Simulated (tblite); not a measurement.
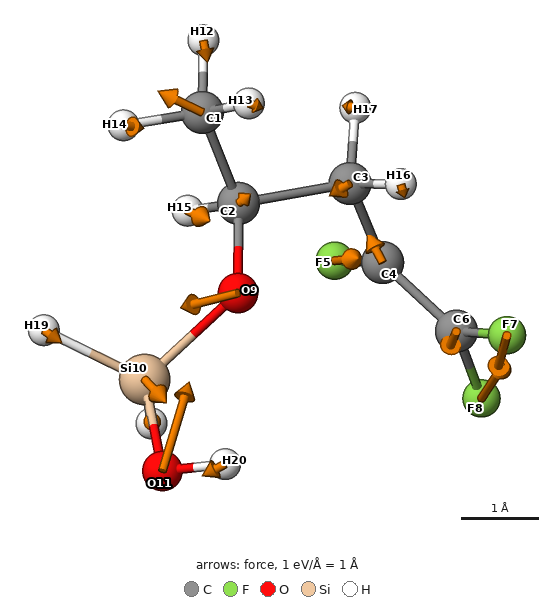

Starting geometry of C$_{5}$H$_{9}$F$_{3}$O$_{2}$Si with the computed forces as orange arrows. The picture is a ball-and-stick view, seen at a tilt.

Method: GFN2-xTB geometry optimisation, gas phase (tblite 0.8.0). 

> Is this structure relaxed? If not, where do the atoms go?

It isn't relaxed: the largest force vector, on an F atom, is 1.57 eV/Å. The final displacements have little in common with the starting forces (cosine between the two patterns 0.13). After 94 geometry steps the energy has fallen by 0.308 eV. An F atom moves most after the best rigid fit: 0.83 Å. Largest moves by element: F 0.83 Å, H 0.77 Å, O 0.53 Å, C 0.51 Å, Si 0.17 Å. Among the contacts that change: O–Si 1.657 → 1.613 Å, O–Si 1.667 → 1.629 Å, C–F 1.363 → 1.325 Å, C–O 1.417 → 1.393 Å. Bond angles that change, for instance: C–O–Si 119.7° → 129.9°, F–C–F 119.5° → 110.5°, C–C–F 119.5° → 126.4°. Among other motions, groups turn about O–Si by about 20°.

The GFN2-xTB geometry optimisation behind this (20 atoms in its input) took 0.88 s of wall time on one thread of Arm Neoverse V1, with a peak memory of 0.18 GiB. The host was shared with other jobs, which can slow a run.
